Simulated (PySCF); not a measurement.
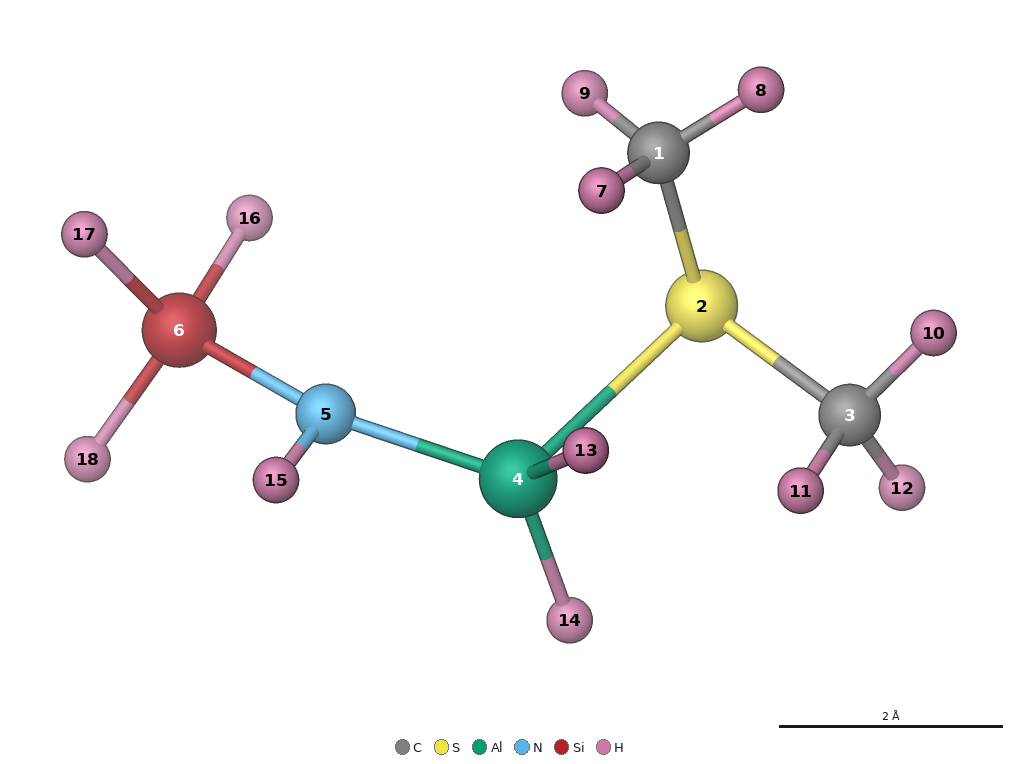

Orthographic view. Depth is shown by fading: the farther an atom, the more it takes the colour of the background. Geometry: a frame of a GFN2-xTB molecular-dynamics simulation, not a minimum.

Write the connection table.

C1: S2, H7, H8, H9
S2: C1, C3, Al4
C3: S2, H10, H11, H12
Al4: S2, N5, H13, H14
N5: Al4, Si6, H15
Si6: N5, H16, H17, H18
(terminal hydrogens appear only as neighbours)

Timing: the PBE0/pcSseg-1 NMR shielding run behind this (18 atoms in its input) took 25 s on one thread of Intel Xeon Platinum 8488C, with a peak memory of 0.83 GiB. The host was shared with other jobs, which can slow a run.
